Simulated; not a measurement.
BCl: single-point calculation

- system: BCl
- method: HSE06/aug-pcseg-1, RKS, dispersion D3(BJ)-ATM

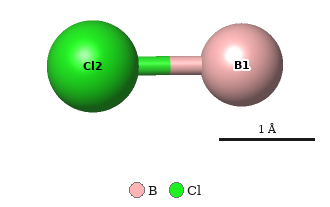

Figure 1. The input geometry (ball-and-stick view, seen at a tilt; atoms are numbered from 1 in the order of the input).

Input file
```yaml
basis:
  gaussian: {orbitals: aug-pcseg-1.json}
crystal:
  periodic: [false, false, false]
  atoms:
    - symbol: B
      position_ang: [0.832390, 1.576590, 0.417940]
    - symbol: Cl
      position_ang: [1.521990, 0.951260, 1.686110]
hamiltonian: {xc: hse06, dispersion: d3bjatm}
```

Launched with:
```bash
dft run run.yaml --threads 1 --pin off --max-ram 2610MiB --events-out events.jsonl --progress --plain --runs-dir runs
```

What the program printed
```
Functional definition: HSE06
  name "HSE06"
  parameter a = 0.25
  parameter omega = 0.11/bohr
  exchange = pbe_x - a*pbe_x_sr(omega) + a*exact_x_sr(omega)
  correlation = pbe_c
488 factors; their error is unknown
53 factors; integrals over basis functions are off by at most 4.0e-5 eV
mean field evaluation 1: about -13189.6175 eV, gradient 1.6e1 eV
mean field evaluation 2: about -13189.1417 eV, gradient 2.1e1 eV
mean field evaluation 4: about -13190.5736 eV, gradient 4.9e-1 eV
mean field evaluation 8: about -13190.6192 eV, gradient 5.8e-4 eV
mean field -13190.61924006 eV, -484.7463161494 hartree, gradient 6.1e-5 eV, S^2 0.000000; 0 other end points of the search recorded, 0 dependent functions left out
reference -13190.61929409 eV, -484.7463181349 hartree; 11, 11 occupied and 39, 39 virtual orbitals, 488 factors
Total energy: -13190.63750272 eV, -484.7469872896 hartree
```

Key numbers

- outcome: converged
- total energy: −484.746987 hartree
- SCF energy: −484.746318 hartree
- dispersion energy: −0.000669 hartree
- basis functions: 50
- SCF solution under orbital rotations: stable
- hardware: 1 thread of Intel Xeon @ 2.50GHz (Skylake/Cascade Lake), 189 GiB of memory available, shared host
- wall time: 1.4 s
- peak memory: 0.097 GiB
